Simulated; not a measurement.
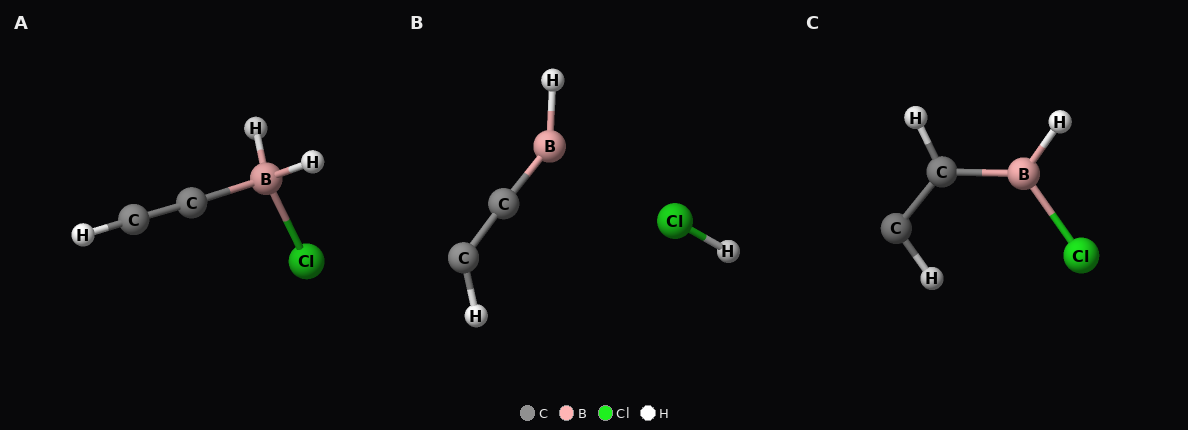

3 stationary structures of one formula. The species has charge −1 and is a spin singlet. Geometries: PBE0-D4/def2-TZVPD. Electronic energies: r2SCAN-D4/def2-TZVPPD, without zero-point energy. No frequency run is at hand to confirm each as a minimum. Each is one conformer, not always the lowest.

Rank them by energy, lowest first.

Answer. A is lowest (Cs); C lies 1.580 eV above it (Cs), B lies 4.369 eV above it (Cs).

Cost: 3 timed runs behind this (r2SCAN-D4/def2-TZVPPD; inputs of 7 atoms) needed 4.3 to 5.5 s of wall time each, on 2 threads of Arm Neoverse V2. The hosts were shared with other jobs. The program was a development build.
